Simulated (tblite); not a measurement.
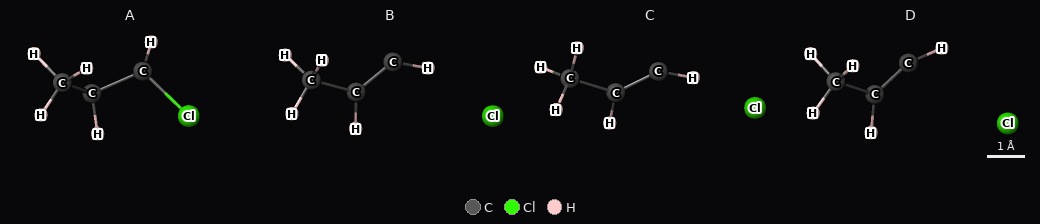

4 geometries from one relaxation of C3H5Cl (charge −1, multiplicity 2), in shuffled order. The picture is a ball-and-stick view, seen at a tilt.

These are results of GFN2-xTB geometry optimisation, gas phase (tblite), not measurements. 

### Order the frames from highest to lowest energy.

A, D, B, C. They are steps 0, 21, 48, 76, at +133.1 kJ/mol, +33.7 kJ/mol, +8.94 kJ/mol relative to the last. After 76 geometry steps the energy has fallen by 133.1 kJ/mol. The largest move after the best rigid fit is that of the Cl atom, 2.01 Å. By element the largest moves are Cl 2.01 Å, H 1.32 Å, C 0.56 Å. Some distances before and after: C–Cl 1.761 → 3.324 Å, C–Cl 2.743 → 4.151 Å, C–C 1.526 → 1.299 Å, C–H 1.122 → 1.093 Å. Bonds break, among them: C–Cl (1.76 → 3.32 Å). Bond angles that change, for instance: C–C–H 111.9° → 132.6°, C–C–C 105.6° → 125.1°, C–C–H 105.9° → 122.1°. Cost: 0.21 s on 1 thread of Arm Neoverse V2, on a shared host.
